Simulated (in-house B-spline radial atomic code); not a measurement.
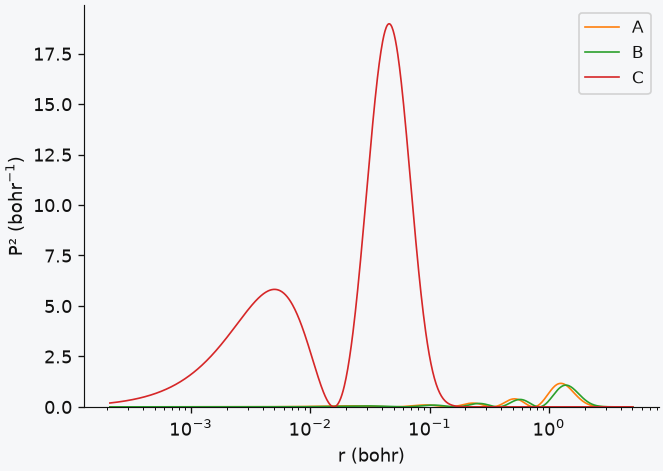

System: the Am¹¹⁺ ion, configuration [He] 2s1 2p6 3s2 3p6 3d10 4s2 4p6 4d10 4f14 5s2 5p6 5d10 5f3 6s2 6p2 (open shells shared over both j by 2j + 1). Theory: Dirac-Hartree-Fock, average of configuration, Fermi nucleus, basis-set limit (computed with an in-house B-spline radial code).

The plot shows the radial probability densities P² (large components) of 6p1/2, 2s and 6p3/2.

Which curve belongs to which orbital?

Answer. A is 6p1/2; B is 6p3/2; C is 2s. 2s: outer maximum at 0.0461 bohr, ⟨r⟩ = 0.0537 bohr, 1 node, eigenvalue −24.50 keV; 6p1/2: outer maximum at 1.26 bohr, ⟨r⟩ = 1.31 bohr, 4 nodes, eigenvalue −190.4 eV; 6p3/2: outer maximum at 1.39 bohr, ⟨r⟩ = 1.44 bohr, 4 nodes, eigenvalue −172.0 eV.

Run time: the calculation behind this took 1.4 s on one thread (processor not recorded).
